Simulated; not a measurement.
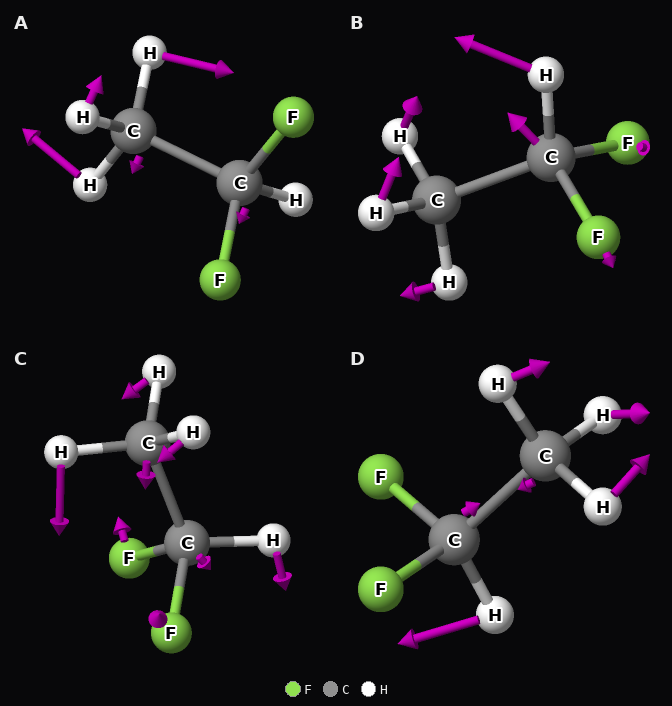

4 normal modes of one molecule or complex, as arrows. Harmonic vibrations computed with RKS PBE0-D4/def2-TZVP at a stationary point of the same level.

> Match the panels to the wavenumbers 470 cm⁻¹, 957 cm⁻¹, 1169 cm⁻¹, 1434 cm⁻¹.

A: 957 cm⁻¹
B: 1169 cm⁻¹
C: 470 cm⁻¹, angle bending
D: 1434 cm⁻¹

The PBE0-D4/def2-TZVP vibrational analysis behind this (8 atoms in its input) took 2.2 min of wall time on 2 threads of Arm Neoverse N1. The host was shared, and the program was a development build.
